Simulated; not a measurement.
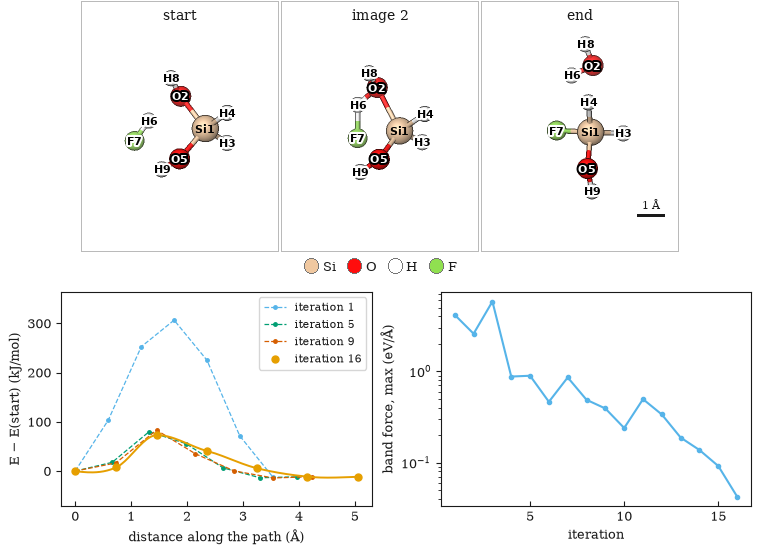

A search for the minimum-energy path of SiH5O2F by the nudged elastic band. Images are numbered from 0 (start) to 6 (end). The plot follows the band through its iterations. The picture is a ball-and-stick view, seen at a tilt.

These are results of an electronic-structure code, RKS PBE0-D4/def2-SVP, not measurements. Run with 5 movable images; climbing image.

Question: Did the band converge, and can the barrier be trusted?

Answer: The run is converged, with reservations. The band converged in 16 iterations. The largest component of the band force went from 4.2 to 0.042 eV/Å. The climbing image converged on the top of the path. The largest force component is 0.54 eV/Å at the start and 0.69 eV/Å at the end; unless such forces sit on atoms held in place, that end is no minimum, and the barrier measured from it can be far off. The first iteration put the highest image at 306.7 kJ/mol. The highest point, image 2, lies 73.2 kJ/mol above the start and 84.8 kJ/mol above the end; the end is at −11.6 kJ/mol relative to the start.

The run took 68 s on 4 threads of Arm Neoverse V2, with other jobs on the host.
